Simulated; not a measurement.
# Is the response still linear at 0.3 V/Å? 1T-CoBrI under 1T-ZrSSe, AA'

The dipole of a slab grows in proportion to a weak field along its normal. Does the weak-field slope carry to a strong field?

**Method.** Plane waves with PAW datasets (the program's set soft_2), PBE-D3(BJ); atoms held at their relaxed places, 18 Å of vacuum, dipole correction, cell area 11.87 Å², spin-polarised, 18×18 k-points, smearing 0.02585 eV. Without field the slab has no gap over 0.05 eV.

```
  run  field (V/Å)  dipole (e·Å)
run 1        −0.05      −0.09343
run 2         0.00      −0.05850
run 3         0.05      −0.02397
run 4         0.10       0.01026
run 5         0.30             ?
```

Q: Estimate the withheld value from the rows shown.

A least-squares line through the 4 rows shown has slope 0.691200 and intercept −0.058690; no row lies more than 0.00019 e·Å off it. A perfect conductor with that slope would be 180.95 × 0.69120 / 11.87 = 10.54 Å thick. At 0.30 it gives 0.691200 × 0.30 + (−0.058690) = 0.14867 e·Å, beyond the rows fitted. Rounding and scatter of the rows alone allow about ±0.00070 e·Å there.

The run itself gives 0.14586 e·Å: a miss of −0.00281 e·Å. That is 1.4 % of the induced dipole, a small departure from the straight line.

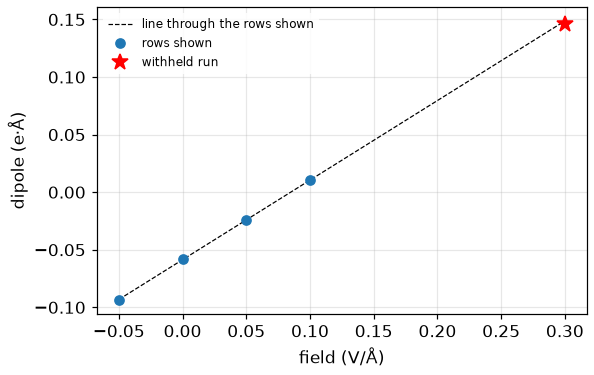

The fit and the withheld run.

Caveats: Ions are held, so this is the electronic response. Of the series that stay linear within 1 %, this collection keeps about one in seven, and it keeps all that bend. With a small gap or none the response hangs on mesh and smearing, which were not varied here. Spin-orbit coupling is left out, which changes the bands of elements this heavy.

Wall times in the study that this comes from, which may hold more runs than are used here (PBE-D3(BJ), spin-polarised, ZrCoSeSIBr, 6 atoms, cutoff 420 eV), all on 4 threads of AMD EPYC 9R14 (Zen 4), shared host:

| run | k-mesh | runs | wall time |
| --- | --- | --- | --- |
| cell relaxation | 12×12×1 | 1 | 3 min |
| SCF, bands and DOS | 18×18×1 | 2 | 49 to 52 s each |
| SCF and bands | 18×18×1 | 4 | 38 to 40 s each |

[Logs are printed without paths, hosts, clocks, repeated set-up lines and the standing remarks that a program may print on its own settings, such as how far it seeks lower states.]
